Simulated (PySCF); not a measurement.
**Excited-state calculation of C$_{4}$H$_{9}$BO$_{2}$S**

C$_{4}$H$_{9}$BO$_{2}$S, SMILES COB(OC)C(C)=S, computed with TDDFT PBE0/def2-SVPD, vertical, gas phase, core orbitals frozen in the response (PySCF 2.14.0).

The geometry comes from this level: GFN2-xTB.

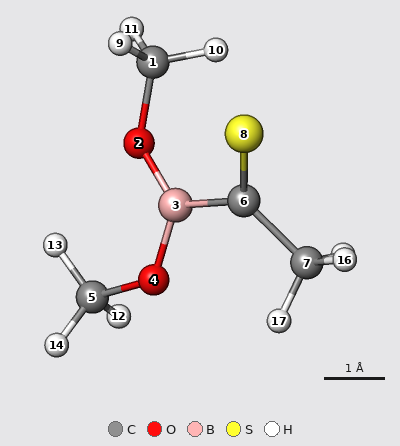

*The structure as given in the input (ball-and-stick view, seen at a tilt; atoms are numbered from 1 in the order of the input).*

## Input file
```
{"job": {"kind": "uv", "xc": "PBE0", "basis": "def2-SVPD", "nstates": 6, "ntriplets": 2}, "charge": 0, "multiplicity": 1}
C     -0.771380     2.147844     0.935814
O     -1.038030     0.852413     0.455906
B     -0.125264    -0.089083     0.132792
O     -0.547029    -1.305326    -0.280183
C     -1.910132    -1.665968    -0.360317
C      1.460786     0.065316     0.195010
C      2.269329    -0.628454    -0.845946
S      2.212767     0.888490     1.389481
H     -0.577286     2.116119     2.010170
H      0.091972     2.594603     0.438446
H     -1.658202     2.753373     0.743226
H     -2.217599    -1.661600    -1.408689
H     -2.535725    -0.972361     0.201633
H     -2.014396    -2.674179     0.043932
H      2.088015    -0.159788    -1.814415
H      3.332698    -0.588249    -0.620884
H      1.932480    -1.661120    -0.926965
```

The first line tells a small driver script what to run in PySCF; the rest is the geometry in Å.

Hardware: 1 CPU thread, shared host.

Run as:
```bash
OMP_NUM_THREADS=1 python <driver script> task.json out
```

## What the program printed
```
coarse grid: 14808 points
cycle   1  E = -730.3299373042  dE =  9.204e-01  |g| = 7.187e-01  |ddm| = 6.740e+00
cycle   2  E = -730.2045645532  dE =  1.254e-01  |g| = 1.091e+00  |ddm| = 2.101e+00
cycle   3  E = -730.4311918757  dE = -2.266e-01  |g| = 1.044e-01  |ddm| = 1.162e+00
cycle   4  E = -730.4328239899  dE = -1.632e-03  |g| = 6.594e-02  |ddm| = 2.878e-01
cycle   5  E = -730.4339146376  dE = -1.091e-03  |g| = 2.244e-02  |ddm| = 1.455e-01
cycle   6  E = -730.4340592368  dE = -1.446e-04  |g| = 3.592e-03  |ddm| = 3.933e-02
cycle   7  E = -730.4340621756  dE = -2.939e-06  |g| = 9.747e-04  |ddm| = 7.348e-03
final grid: 138552 points
cycle   8  E = -730.5294075075  dE = -2.722e-05  |g| = 1.373e-02  |ddm| = 1.281e-01
cycle   9  E = -730.5293244866  dE =  8.302e-05  |g| = 2.277e-02  |ddm| = 4.588e-02
cycle  10  E = -730.5294465057  dE = -1.220e-04  |g| = 3.732e-03  |ddm| = 3.418e-02
cycle  11  E = -730.5294502559  dE = -3.750e-06  |g| = 4.704e-04  |ddm| = 6.384e-03
cycle  12  E = -730.5294503011  dE = -4.514e-08  |g| = 1.435e-04  |ddm| = 7.091e-04
cycle  13  E = -730.5294503056  dE = -4.565e-09  |g| = 3.964e-05  |ddm| = 2.645e-04
cycle  14  E = -730.5294503060  dE = -3.524e-10  |g| = 1.655e-05  |ddm| = 7.831e-05
```

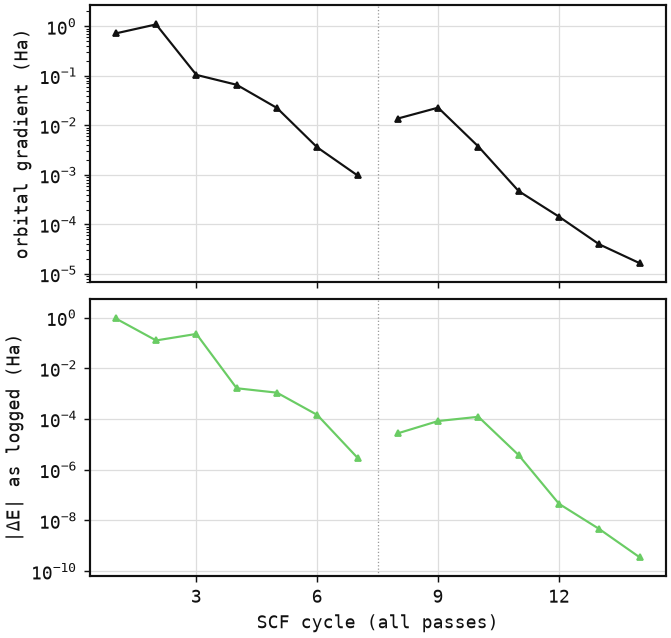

*Convergence of the self-consistent field: orbital gradient and size of the energy change against the SCF cycle. The dotted line marks the change from a coarse to the final integration grid.*

The first 7 cycles use a coarse grid, the final grid takes over at cycle 8, and the field converges after 14 cycles in all.

```
converged SCF energy = -730.5294503060

Static polarisability (au): isotropic 92.383, principal 70.777 93.562 112.810

Singlet excitations
state   eV       nm        f      main configurations
  1   2.0860    594.4   0.00020   H->L 1.00
  2   5.0633    244.9   0.03451   H-2->L 0.78, H-1->L 0.21
  3   5.3316    232.5   0.00186   H-3->L 0.89
  4   5.4640    226.9   0.13276   H-1->L 0.58, H-2->L 0.18, H->L+2 0.10
  5   5.5733    222.5   0.05657   H->L+1 0.87
  6   5.9745    207.5   0.00196   H-4->L 0.73, H-6->L 0.12

Triplet excitations (Tamm-Dancoff, eV): 1.5543 3.0510
```

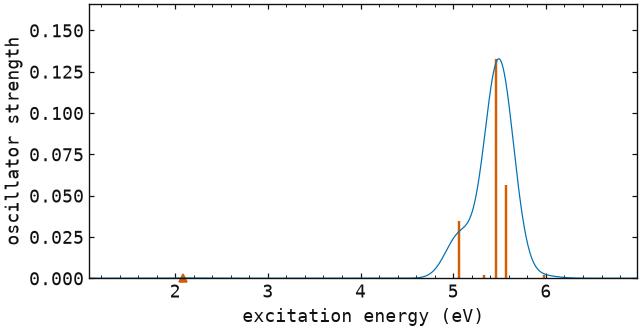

*Computed excitations as sticks (degenerate states added up, dark ones marked on the axis), with a Gaussian envelope of 0.35 eV full width at half maximum, scaled to the tallest.*

Of the 6 states the lowest lies at 2.09 eV (f = 0.000); the strongest line is at 5.46 eV, or 227 nm (f = 0.133).

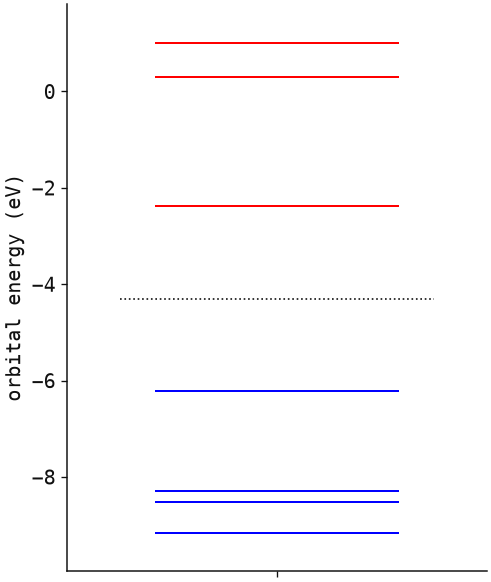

*Orbital energies near the frontier; the dotted line parts filled from empty levels, and levels within 0.02 eV of each other stand side by side.*

Highest filled −6.21 eV, lowest empty −2.39 eV, 3.82 eV apart.

## Results in brief

```csv
quantity,value
outcome,converged
total energy,−730.529450 hartree
HOMO,−6.21 eV
LUMO,−2.39 eV
dipole moment,2.37 D
mean polarisability,92.38 a.u.
lowest singlet excitation,2.09 eV
wall time,45 s
peak memory,0.96 GiB
```

Hardware: one thread of Arm Neoverse V1. The machine was shared with other jobs.
